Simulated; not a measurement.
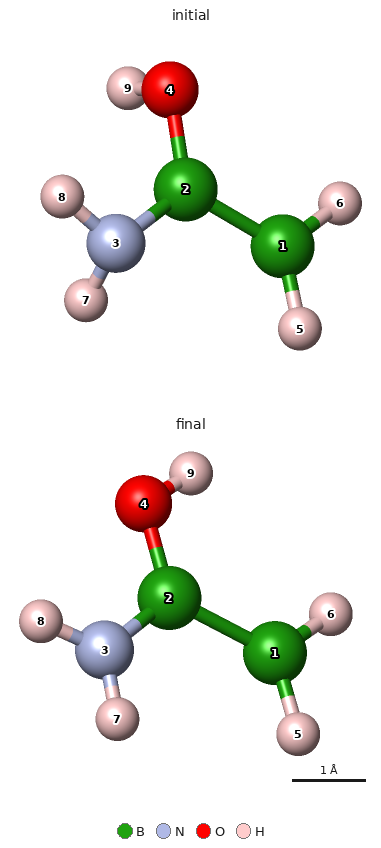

The structure of B2NH5O before (top) and after (bottom) a relaxation, at one scale.

A ball-and-stick model, seen at a tilt.

The run prepares an end point of a later path (torsion) calculation, from a guessed geometry.

The calculation used an electronic-structure code, RKS B3LYP-D4/def2-SVP.

The input:
```yaml
crystal:
  periodic: [false, false, false]
  atoms:
    - { symbol: B, position_ang: [0.2701, 1.3145, -0.6135] }
    - { symbol: B, position_ang: [0.0111, -0.0071, 0.2959] }
    - { symbol: "N", position_ang: [0.7525, -1.2725, -0.0539] }
    - { symbol: O, position_ang: [-0.8024, 0.0417, 1.4511] }
    - { symbol: H, position_ang: [0.9543, 1.3336, -1.5708] }
    - { symbol: H, position_ang: [-0.3642, 2.3649, -0.3574] }
    - { symbol: H, position_ang: [0.4671, -1.6034, -0.9648] }
    - { symbol: H, position_ang: [0.5549, -1.9855, 0.6521] }
    - { symbol: H, position_ang: [-1.7548, -0.2325, 1.1442] }
basis:
  gaussian: { orbitals: def2-SVP }
hamiltonian:
  xc: b3lyp
  dispersion: d4
relax:
  f_tol: 0.015
  max_steps: 40
```

Run as
```bash
dft run input.yaml --threads 1 --pin off --max-ram 2048MiB --backend cpu --events-out ev --progress --plain --runs-dir out
```

What changed between the two?

The largest move after the best rigid fit is that of H9, 0.93 Å. Largest moves by element: H 0.93 Å, O 0.39 Å, B 0.24 Å, N 0.23 Å. Among the contacts that change: B2–N3 1.508 → 1.409 Å, B1–B2 1.625 → 1.722 Å, O4–H9 1.038 → 0.963 Å, B1–H6 1.254 → 1.213 Å. Bond angles that change, for instance: B2–N3–H8 109.3° → 122.9°, B2–N3–H7 110.2° → 122.7°, B2–O4–H9 106.1° → 111.9°. Groups turn about B2–O4 by about 90°. Over 9 geometry steps the energy falls by 32.1 kcal/mol. Largest force component: 2.9 eV/Å at the start, 0.0042 eV/Å at the end. Cost: 27 s on 1 thread of Arm Neoverse V2, with other jobs on the host, peak memory 0.15 GiB.
